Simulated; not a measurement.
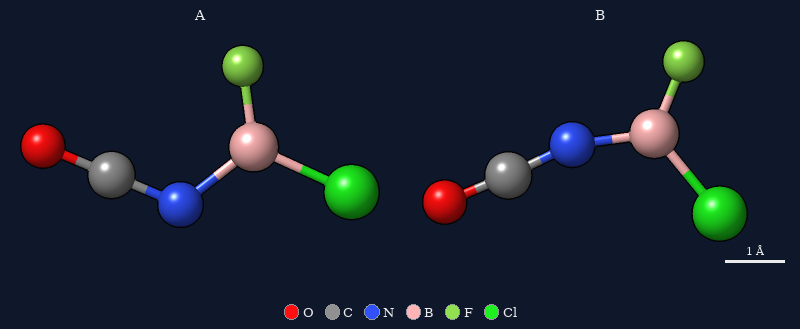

Two geometries of BCNOClF (coarse preliminary run), drawn at one scale. One is the start of a relaxation, the other its converged end. A ball-and-stick model, seen face on.

Computed with RKS PBE-D4/def2-SVP. Set-up: force threshold 0.03 eV/Å; at most 200 steps.

### Which geometry has the lower energy?

Structure B is the relaxed one. The start comes from a force field. The N atom moves most after the best rigid fit: 1.03 Å. Largest moves by element: N 1.03 Å, O 0.96 Å, F 0.70 Å, Cl 0.66 Å, B 0.23 Å, C 0.06 Å. Among the contacts that change: B–N 1.594 → 1.415 Å, C–O 1.271 → 1.177 Å, B–Cl 1.840 → 1.763 Å, C–N 1.281 → 1.212 Å. Bond angles that change, for instance: C–N–B 118.6° → 161.9°, N–B–Cl 117.0° → 121.6°, F–B–Cl 122.4° → 118.7°. The energy falls by 27.6 kcal/mol in 15 accepted moves (17 points after the start). The largest force component goes from 5.6 to 0.018 eV/Å. The line search rejected the trial steps at points 10, 12 of the run, counted from 0. The run took of the order of 100 core-seconds on a shared host.
